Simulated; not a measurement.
**KLuS$_{2}$: single-point calculation**

- system: KLuS$_{2}$ (4 atoms in the cell)
- method: DFT, PBE, plane waves, norm-conserving potentials, spin-orbit coupling

The structure was built on a prototype by a generator; it need not be a known phase.

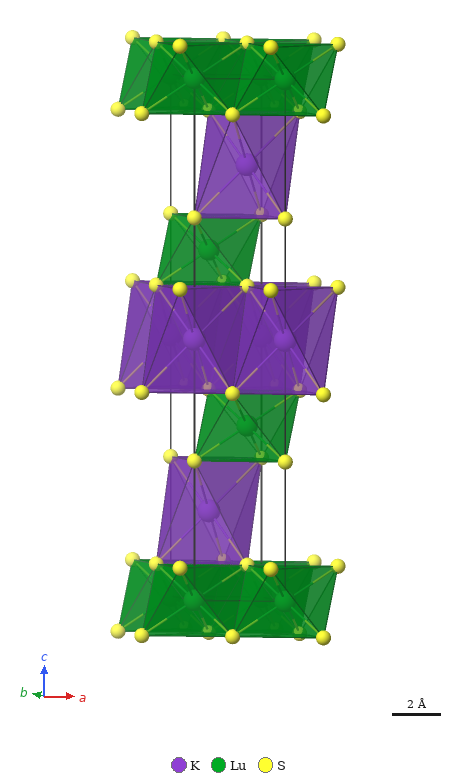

Fig. 1: The structure as given in the input (polyhedral view of the cell 3 times as large as that of the calculation, set on its symmetry axes, seen at an oblique angle; polyhedra are completed across the faces of the cell).

### Input
```yaml
crystal:
  lattice:
    - [1.986899628902, 1.147137035599, 7.3498256972]
    - [-1.986899628902, 1.147137035599, 7.3498256972]
    - [0.0, -2.294274071198, 7.3498256972]
  atoms:
    - { symbol: K, position: [0.5, 0.5, 0.5] }
    - { symbol: Lu, position: [0.0, 0.0, 0.0] }
    - { symbol: S, position: [0.2671107166, 0.2671107166, 0.2671107166] }
    - { symbol: S, position: [0.7328892834, 0.7328892834, 0.7328892834] }
basis:
  ecutwfc: 420
  ecutrho_ratio: 4
kpoints:
  mp_grid: { grid: [10, 10, 10] }
hamiltonian:
  xc: pbe
  pseudopotentials: { kind: nc }
scf:
  occupations: { method: gaussian, width: 0.05 }
  max_iter: 75
output:
  forces: true
  stress: true
magnetization:
  spin_polarized: true
  spin_orbit: true
```

Launched with:
```bash
dft run input.yaml --threads 2 --pin off --max-ram 2662MiB --backend cpu --events-out ev --progress --plain --runs-dir out
```

### The program's output
```
Error: 2 input errors — fix all and re-run
  1. inconsistent input (magnetization.spin_orbit, magnetization.noncollinear): true requires noncollinear: true — spin–orbit coupling acts on 2-spinor wavefunctions; set both flags
  2. inconsistent input (magnetization.spin_orbit, hamiltonian.pseudopotentials.kind): true requires a fully-relativistic hamiltonian.pseudopotentials.kind (nc_fr or paw_fr), or kind: all_electron without datasets and paw, which then solves Dirac's equation on LAPW. paw_fr resolves this project's PAW files (source: dft) by j as it reads them
```

### Outcome

```tsv
quantity	value
outcome	refused by the program
space group (tolerance 0.01 Å)	R-3m (166)
hardware	2 threads of Arm Neoverse V1, 24 GiB of memory available, shared host
```

### What went wrong

A setting was made wrong on purpose: spin-orbit coupling on scalar files (`magnetization` and `hamiltonian.pseudopotentials`). The program refused the input: “2 input errors — fix all and re-run 1. inconsistent input (magnetization.spin_orbit, magnetization.noncollinear): true requires noncollinear: true — spin–orbit coupling acts on 2-spinor wavefunctions; set both flags 2 …”
